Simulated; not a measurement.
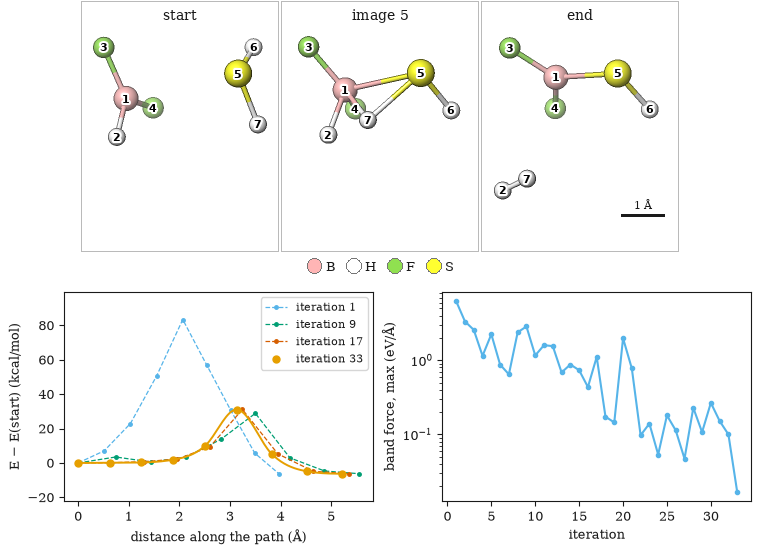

A nudged-elastic-band calculation for BH₃SF₂, made up at the start of BHF2 and H$_{2}$S. Images are numbered from 0 (start) to 8 (end). The plot follows the band through its iterations. Style: ball-and-stick. Shown at a tilt.

All numbers below come from an electronic-structure code, RKS B3LYP-D4/def2-SVP. Run with 7 movable images; climbing image; force threshold 0.03 eV/Å; iteration limit 60; starting path through a guess of the saddle point.

### Did the band converge, and can the barrier be trusted?

The result is final at these settings. The band converged in 33 iterations. The largest component of the band force went from 6.3 to 0.017 eV/Å. The climbing image converged on the top of the path. Its vibrational analysis gives one imaginary mode (1096i cm⁻¹), as a transition state must have. The first iteration put the highest image at 83.4 kcal/mol. Forward barrier 31.0 kcal/mol, backward barrier 37.3 kcal/mol, with image 5 at the top; the reaction energy is −6.3 kcal/mol.

Limits of the set-up: the start holds two separate molecules, 3.0 Å apart at their closest, whose relative position is a soft coordinate.

Cost: 8.9 min on 1 thread of Arm Neoverse V1, with other jobs on the host, peak memory 0.17 GiB.
